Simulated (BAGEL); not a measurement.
# PBE0/def2-SVPD (density fitting with qzvpp-jkfit) run of Si2H3OF (SMILES F[Si]O[SiH3])

What is the energy change on altering one bond length of Si2H3OF at PBE0/def2-SVPD (density fitting with qzvpp-jkfit)? 

The results are computed with BAGEL 1.2.2.

1 further run of the same task is left out (set aside as unsound or not needed).

### Step 1. The structure to begin with

Si2H3OF has 7 atoms, charge 0, and is taken as a singlet. As SMILES, `F[Si]O[SiH3]`. The shape is that of a PBE0-D4/def2-TZVP optimisation. This is one conformer, not always the lowest.

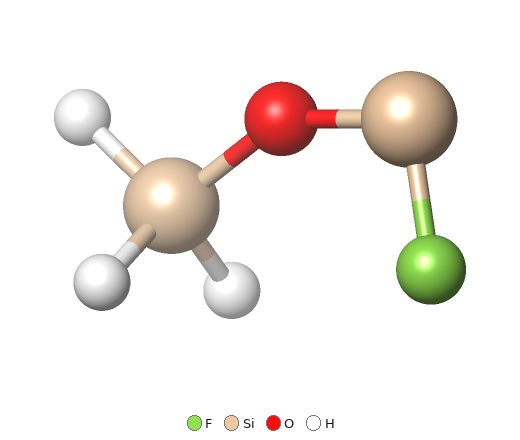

The structure, seen from a chosen angle (fluorine green, silicon light orange, oxygen red, hydrogen white).

### Step 2. The energy at PBE0/def2-SVPD (density fitting with qzvpp-jkfit)

Contents of calc.json:

```json
{ "bagel": [

{
  "title": "molecule",
  "basis": "def2-svpd.json",
  "df_basis": "qzvpp-jkfit",
  "angstrom": true,
  "geometry": [
    { "atom": "F", "xyz": [    0.639300,   -1.829500,    1.608700 ] },
    { "atom": "Si", "xyz": [   -0.428700,   -2.165500,    0.441500 ] },
    { "atom": "O", "xyz": [   -0.538300,   -0.736500,   -0.334600 ] },
    { "atom": "Si", "xyz": [   -0.025600,    0.837100,   -0.406700 ] },
    { "atom": "H", "xyz": [   -0.705100,    1.480700,   -1.555500 ] },
    { "atom": "H", "xyz": [   -0.385700,    1.537800,    0.850000 ] },
    { "atom": "H", "xyz": [    1.444000,    0.875800,   -0.603300 ] }
  ]
},
{ "title": "ks", "xc_func": "pbe0" },
{ "title": "print", "file": "orbitals.molden", "orbitals": true }

]}
```

The basis set def2-SVPD is read from a file made from the Basis Set Exchange's data (not shown).

Command:

```console
$ BAGEL_NUM_THREADS=1 BAGEL calc.json > calc.out
```

Output:

```text
* using 1 threads per process

  ===============================================================
  ===============================================================

  *** Geometry ***

  { "atom" : "F", "xyz" : [      1.208102,     -3.457254,      3.040002 ] },
  { "atom" : "Si", "xyz" : [     -0.810126,     -4.092202,      0.834314 ] },
  { "atom" : "O", "xyz" : [     -1.017240,     -1.391783,     -0.632302 ] },
  { "atom" : "Si", "xyz" : [     -0.048377,      1.581890,     -0.768552 ] },
  { "atom" : "H", "xyz" : [     -1.332446,      2.798117,     -2.939469 ] },
  { "atom" : "H", "xyz" : [     -0.728867,      2.906021,      1.606267 ] },
  { "atom" : "H", "xyz" : [      2.728765,      1.655022,     -1.140072 ] },

  Number of auxiliary basis functions:      464

  Since a DF basis is specified, we compute 2- and 3-index integrals:
    o Being stored without compression. Storage requirement is 0.052 GB

  Number of basis functions:      118
  Number of electrons      :       48

    * METHOD: MOLECULE                             0.25

  *** Kohn-Sham DFT ***

    * Removing 11541 points whose weight is below 1.00e-10
    * Grid points: 92801

  === Nuclear Repulsion ===
   211.0236356848

       - DIIS with orbital gradients will be used.

  === KS iteration (pbe0 / def2-svpd.json) ===
      0       -725.96972419          0.09636234           0.45
      1       -681.89886749          0.10518210           0.42
      2       -643.06795691          0.17866904           0.43
      3       -735.19142074          0.08993982           0.42
      4       -746.70289235          0.08720427           0.42
      5       -747.24907943          0.08136322           0.42
      6       -746.78256033          0.09218473           0.42
      7       -684.05751717          0.14043568           0.42
      8       -755.13638379          0.01148058           0.42
      9       -755.17398290          0.00956131           0.42
     10       -755.22348752          0.00305296           0.42
     11       -755.22728207          0.00192984           0.42
     12       -755.22956008          0.00068129           0.42
     13       -755.22983009          0.00007933           0.42
     14       -755.22983369          0.00001646           0.42
     15       -755.22983382          0.00000328           0.43
     16       -755.22983383          0.00000032           0.43
     17       -755.22983383          0.00000011           0.42
     18       -755.22983383          0.00000005           0.42
     19       -755.22983383          0.00000003           0.42
     20       -755.22983383          0.00000001           0.42
    * SCF iteration converged.

    * Permanent dipole moment:
           (    0.116587,    -0.297279,     0.276944) a.u.

    * METHOD: KS                                   9.44

    * METHOD: PRINT                                0.03

  ===============================================================
```

It took 9.9 s on 1 thread of Arm Neoverse V1, shared host; peak memory 0.51 GiB.

### Step 3. The distorted shape

Contents of input.json:

```json
{ "bagel" : [

{
  "title" : "molecule",
  "basis" : "def2-svpd.json",
  "df_basis" : "qzvpp-jkfit",
  "angstrom" : true,
  "geometry" : [
    { "atom" : "F", "xyz" : [    1.173333,   -1.661490,    2.192336 ] },
    { "atom" : "Si", "xyz" : [   -0.428700,   -2.165500,    0.441500 ] },
    { "atom" : "O", "xyz" : [   -0.538300,   -0.736500,   -0.334600 ] },
    { "atom" : "Si", "xyz" : [   -0.025600,    0.837100,   -0.406700 ] },
    { "atom" : "H", "xyz" : [   -0.705100,    1.480700,   -1.555500 ] },
    { "atom" : "H", "xyz" : [   -0.385700,    1.537800,    0.850000 ] },
    { "atom" : "H", "xyz" : [    1.444000,    0.875800,   -0.603300 ] }
  ]
},
{ "title" : "ks", "xc_func" : "pbe0" },
{ "title" : "print", "file" : "orbitals.molden", "orbitals" : true }

]}
```

The basis set def2-SVPD is read from a file made from the Basis Set Exchange's data (not shown).

Command:

```console
$ BAGEL_NUM_THREADS=1 BAGEL input.json > input.out
```

Output:

```text
* using 1 threads per process

  ===============================================================
  ===============================================================

  *** Geometry ***

  { "atom" : "F", "xyz" : [      2.217278,     -3.139761,      4.142915 ] },
  { "atom" : "Si", "xyz" : [     -0.810126,     -4.092202,      0.834314 ] },
  { "atom" : "O", "xyz" : [     -1.017240,     -1.391783,     -0.632302 ] },
  { "atom" : "Si", "xyz" : [     -0.048377,      1.581890,     -0.768552 ] },
  { "atom" : "H", "xyz" : [     -1.332446,      2.798117,     -2.939469 ] },
  { "atom" : "H", "xyz" : [     -0.728867,      2.906021,      1.606267 ] },
  { "atom" : "H", "xyz" : [      2.728765,      1.655022,     -1.140072 ] },

  Number of auxiliary basis functions:      464

  Since a DF basis is specified, we compute 2- and 3-index integrals:
    o Being stored without compression. Storage requirement is 0.052 GB

  Number of basis functions:      118
  Number of electrons      :       48

    * METHOD: MOLECULE                             0.25

  *** Kohn-Sham DFT ***

    * Removing 10909 points whose weight is below 1.00e-10
    * Grid points: 93433

  === Nuclear Repulsion ===
   191.8731978800

       - DIIS with orbital gradients will be used.

  === KS iteration (pbe0 / def2-svpd.json) ===
      0       -729.26422650          0.09960729           0.43
      1       -688.51591317          0.08241134           0.42
      2       -728.26520239          0.09505501           0.42
      3       -741.97098299          0.07132907           0.42
      4       -747.02966760          0.07634089           0.42
      5       -747.08165855          0.07807891           0.42
      6       -747.19843491          0.07720563           0.42
      7       -691.13409907          0.13872880           0.42
      8       -752.77414688          0.05082639           0.42
      9       -745.23060683          0.08336714           0.42
     10       -754.81621233          0.01814973           0.42
     11       -755.05739155          0.01126590           0.42
     12       -755.12175818          0.00540332           0.42
     13       -755.13421859          0.00329320           0.42
     14       -755.14007356          0.00187664           0.43
     15       -755.14268259          0.00018015           0.42
     16       -755.14270493          0.00004163           0.42
     17       -755.14270628          0.00000372           0.42
     18       -755.14270629          0.00000157           0.42
     19       -755.14270629          0.00000117           0.42
     20       -755.14270629          0.00000028           0.42
     21       -755.14270629          0.00000005           0.42
     22       -755.14270629          0.00000002           0.42
     23       -755.14270629          0.00000000           0.42
    * SCF iteration converged.

    * Permanent dipole moment:
           (    1.347610,    -0.125566,     1.719086) a.u.

    * METHOD: KS                                  10.62

    * METHOD: PRINT                                0.03

  ===============================================================
```

Run time: 11 s. Hardware: 1 thread of Arm Neoverse V1, shared host; peak memory 0.51 GiB.

### Step 4. Outcome

At PBE0/def2-SVPD (density fitting with qzvpp-jkfit):

| quantity | value |
| --- | --- |
| first shape: total energy | -755.22983 Eh |
| first shape: dipole moment | 1.07 D |
| first shape: HOMO energy | -7.79 eV |
| first shape: LUMO energy | -1.78 eV |
| first shape: HOMO–LUMO gap | 6.01 eV |
| distorted shape: total energy | -755.14271 Eh |
| distorted shape: dipole moment | 5.56 D |
| distorted shape: HOMO energy | -8.20 eV |
| distorted shape: LUMO energy | -3.19 eV |
| distorted shape: HOMO–LUMO gap | 5.01 eV |
| energy change with the F1–Si2 bond stretched from 1.617 to 2.426 Å | 2.371 eV |

What this shows: With the F1–Si2 bond stretched from 1.617 to 2.426 Å the energy rises by 2.37 eV (55 kcal/mol). The first shape isn't relaxed at this level, so the change isn't measured from a minimum.
